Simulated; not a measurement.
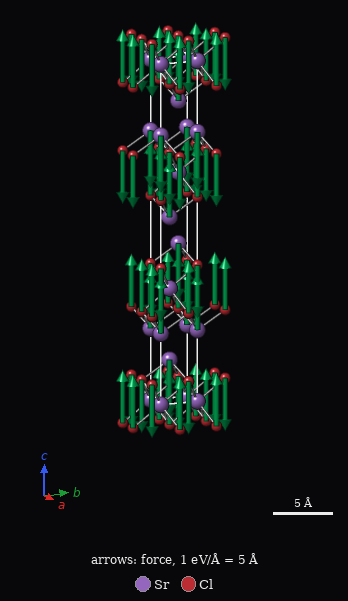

Starting geometry of solid Sr₃Cl₂ (built on the tetradymite_166 type) (coarse preliminary run) with the computed forces as green arrows. Style: ball-and-stick. Shown: the conventional cell (3 times the calculation's cell), slightly off an axis. Lengths and directions refer to the drawn axes.

Case: anti-tetradymite type (R-3m, No. 166).

These are results of DFT PBE, scalar-relativistic, plane waves, PAW, not measurements. Set-up: plane-wave cutoff 420 eV; k-point mesh 6 × 6 × 6; occupations gaussian; smearing width 0.1 eV; no spin polarisation; cell and atoms relaxed; force threshold 0.04 eV/Å; at most 70 steps.

### What follows when this structure is relaxed?

It isn't relaxed: the largest force vector, on Sr atoms, is 0.99 eV/Å. The final displacements follow the starting forces only in part (cosine between the two patterns 0.56). The largest moves relative to the cell, 1.40 Å, are those of Cl atoms. By element the largest moves are Cl 1.40 Å, Sr 0.21 Å. The volume changes by +56.1 %, with a = b 4.228 → 4.389 Å (+3.8 %), c 29.397 → 42.560 Å (+44.8 %). Some distances before and after: Cl–Sr 2.963 → 4.770 Å, Sr–Sr 3.507 → 4.101 Å, Cl–Sr 3.130 → 2.915 Å. Near contacts open: Cl–Sr (2.96 → 4.77 Å). Bond angles that change, for instance: Sr–Cl–Sr 85.0° → 97.7°, Cl–Sr–Cl 95.0° → 82.3°, Cl–Sr–Cl 85.0° → 97.7°. The space group stays R-3m (No. 166). After 13 accepted moves (15 points after the start) the energy has fallen by 261 meV per atom. Largest force component: 0.99 eV/Å at the start, 0.0078 eV/Å at the end. The pressure goes from 3.85 to 0.01 GPa. At 2 points the geometry stayed and the basis and grid were re-selected for the new cell (energy shift of 8.6 meV per atom at most each time). Cost: 2.4 min on 1 thread of Arm Neoverse V2, on a shared host, peak memory 0.49 GiB.
